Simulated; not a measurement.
# C2H7Al: the cost of one run

Program: an electronic-structure code. Level of theory: RKS PBE0-D4/6-31G*. These are calculated values, not measurements.

1 further run of the same task is left out (it didn't finish).

### 1 The system as given

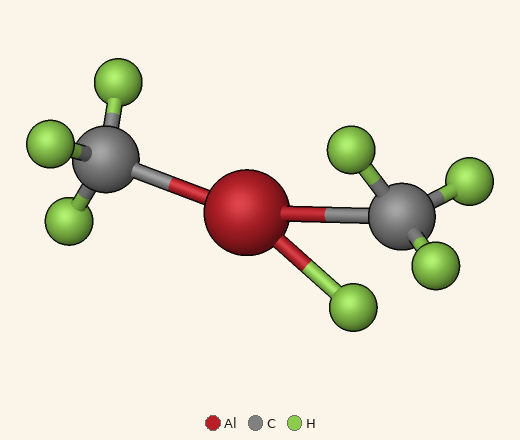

Start, viewed from a chosen angle; aluminium red, carbon grey, hydrogen green.

Coordinates:

```xyz
10

Al    0.0000    0.0000    0.0000
C     1.4047    0.0000    1.6540
H     0.4051   -0.3092    2.0245
H     2.1723   -0.7111    2.0245
H     1.6368    1.0203    2.0245
H     1.7519    0.0000    0.1685
C    -1.7060    0.0000   -0.9850
H    -2.2662   -0.9305   -0.7558
H    -2.3102    0.8797   -0.6796
H    -1.5043    0.0508   -2.0753
```

### 2 A restrained relaxation towards end A

Springs on the bonds that form and break draw the guess towards this end; the thresholds are loose.

The input, input.yaml:

```yaml
crystal:
  periodic: [false, false, false]
  atoms:
    - { symbol: Al, position_ang: [0.0, 0.0, 0.0] }
    - { symbol: C, position_ang: [1.4047, 0.0, 1.654] }
    - { symbol: H, position_ang: [0.4051, -0.3092, 2.0245] }
    - { symbol: H, position_ang: [2.1723, -0.7111, 2.0245] }
    - { symbol: H, position_ang: [1.6368, 1.0203, 2.0245] }
    - { symbol: H, position_ang: [1.7519, 0.0, 0.1685] }
    - { symbol: C, position_ang: [-1.706, 0.0, -0.985] }
    - { symbol: H, position_ang: [-2.2662, -0.9305, -0.7558] }
    - { symbol: H, position_ang: [-2.3102, 0.8797, -0.6796] }
    - { symbol: H, position_ang: [-1.5043, 0.0508, -2.0753] }
basis:
  gaussian: { orbitals: "6-31G*" }
hamiltonian:
  xc: pbe0
  dispersion: d4
relax:
  f_tol: 0.15
  max_steps: 25
  restrain:
    - { distance: [1, 5], at: 2.31, k: 30.0 }
    - { distance: [0, 1], at: 1.97, k: 30.0 }
    - { distance: [0, 5], at: 1.56, k: 30.0 }
```

Started as:

```bash
> dft run input.yaml --threads 1 --pin off --max-ram 2048MiB --backend cpu --events-out ev --progress --plain --runs-dir out
```

Q: Estimate wall time and peak memory on 1 thread of Arm Neoverse V2, shared host.

About 22 s, with a peak of 0.12 GiB.
